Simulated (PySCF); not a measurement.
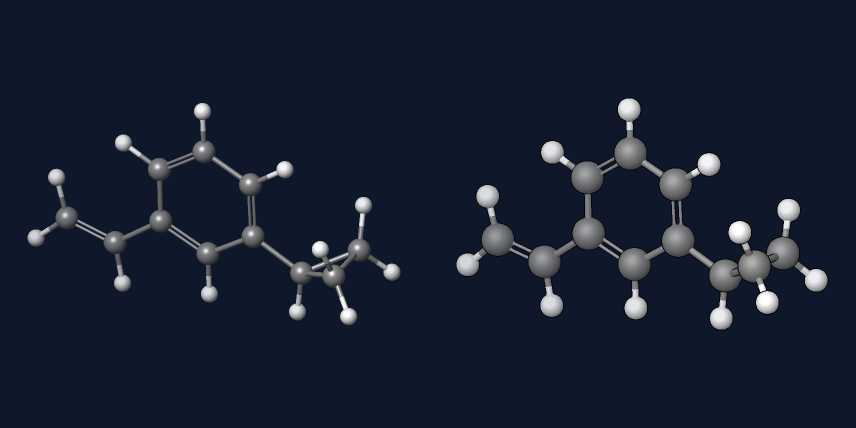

Two views of one molecule. Colours: carbon grey, hydrogen white.

> Which formula does it have?

C₁₁H₁₂, 23 atoms: 11 carbon and 12 hydrogen.

> Give a SMILES string for it.

C=Cc1cccc(C2CC2)c1

> Count the bonded pairs by element.

12 C–C, 12 C–H.

> Does it have rings?

Independent rings (smallest set): 1 of 3 members, 1 of 6 members, 1 of them aromatic.

The parts below concern this one geometry. Atoms keep their numbers from picture to picture. Computed geometry: PBE0-D3(BJ)/def2-SVP optimisation. No frequency run is at hand to confirm it as a minimum.

**Electronic properties**

No frequency run is at hand to confirm it as a minimum. Properties computed with PBE0/pcSseg-1 in acetone (IEF-PCM) (PySCF 2.14.0).

What does the calculation give?

- dipole moment: 0.91 D
- HOMO energy (Kohn–Sham orbital): −6.52 eV
- LUMO energy (Kohn–Sham orbital): −1.15 eV
- HOMO–LUMO gap: 5.37 eV

**Bond orders**

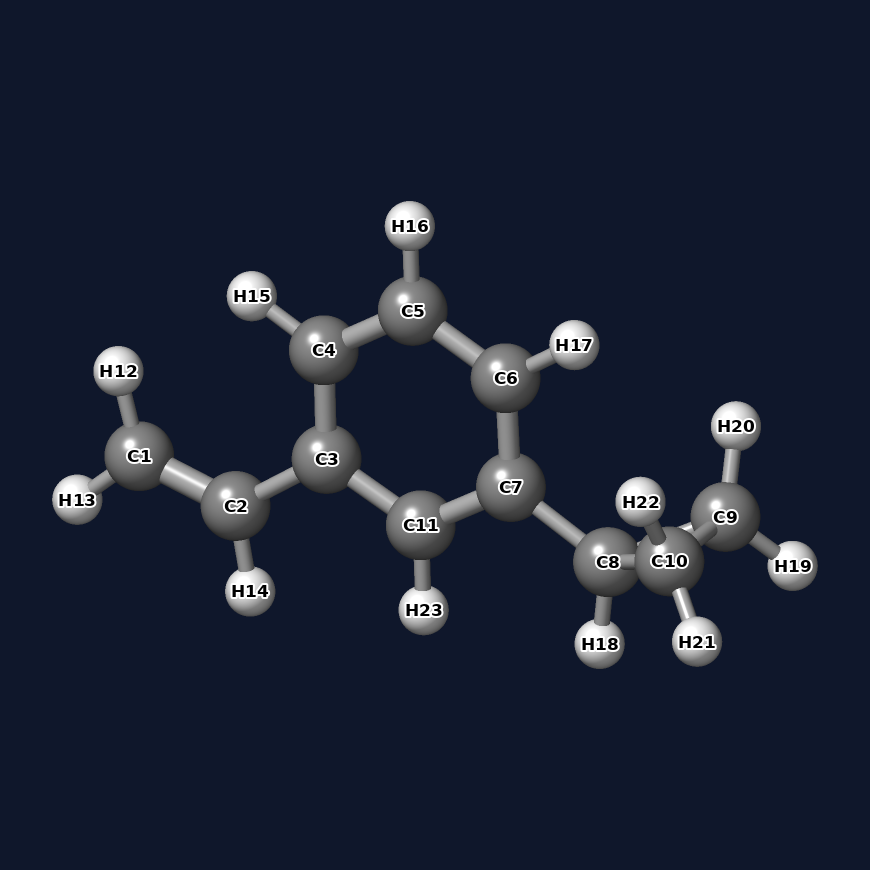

The thickness of each stick grows with its Mayer bond order. No frequency run is at hand to confirm it as a minimum. Method: PBE0/pcSseg-1 in acetone (IEF-PCM) (PySCF 2.14.0).

> Which bond between heavy atoms has the highest Mayer bond order?

C1–C2, 1.94, at a length of 1.338 Å.

List the Mayer bond orders of C1–C2, C2–C3, C3–C4, C3–C11, C4–C5, C5–C6, C6–C7, C7–C8, C7–C11, C8–C9, C9–C10 (bonds between heavy atoms, one of each equivalent set). Atoms whose distances differ by more than 0.02 Å in this geometry are listed apart.

```tsv
bond	Mayer order	length (Å)
C1–C2	1.94	1.338
C2–C3	1.09	1.469
C3–C4	1.38	1.403
C3–C11	1.36	1.402
C4–C5	1.46	1.390
C5–C6	1.44	1.394
C6–C7	1.39	1.400
C7–C8	1.03	1.486
C7–C11	1.39	1.398
C8–C9	0.94	1.507
C9–C10	0.97	1.492
```

**Ring current**

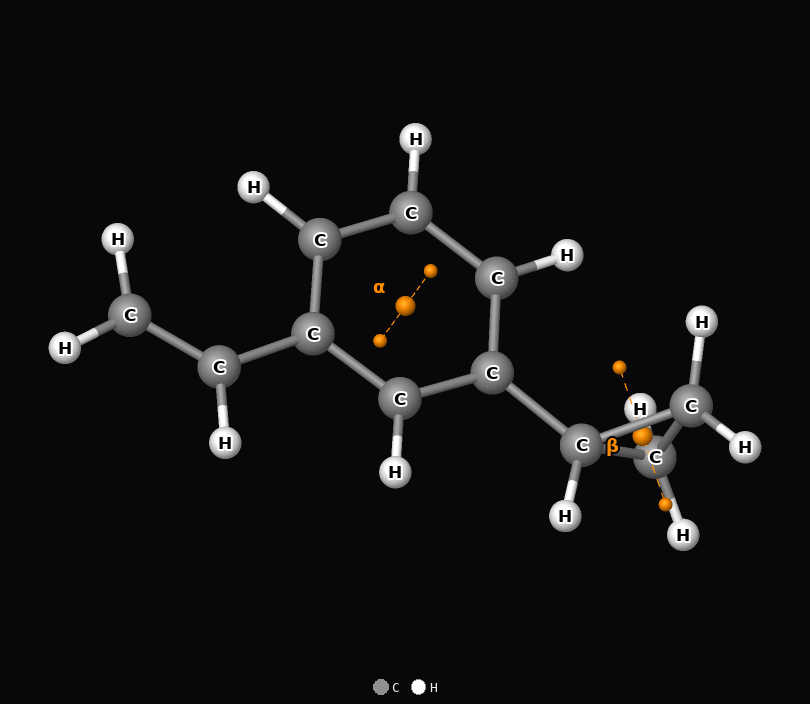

The small points mark where nucleus-independent chemical shifts (NICS) were computed: at the centre of each lettered ring and 1 Å above and below it. No frequency run is at hand to confirm it as a minimum. Level of theory: GIAO PBE0/pcSseg-1 NMR shielding, non-relativistic, IEF-PCM acetone (PySCF 2.14.0).

Give NICS(0), NICS(1) and the out-of-plane component NICS(1)zz for each ring (means of the two sides).

| ring | members | NICS(0) | NICS(1) | NICS(1)zz |
| --- | --- | --- | --- | --- |
| α | C6 | −7.4 | −10.5 | −24.9 |
| β | C3 | −42.8 | −7.6 | −23.8 |

Values in ppm.

> What do the values say about the ring currents?

Ring α: diatropic, as in an aromatic ring. NICS is one index among several.

Wall times with 23 atoms in the input: PBE0/pcSseg-1 NMR shielding, 1.8 min; PBE0-D3(BJ)/def2-SVP geometry optimisation, 3.3 min. They ran on one thread (processor not recorded). The times give a sense of scale, and aren't a controlled comparison.
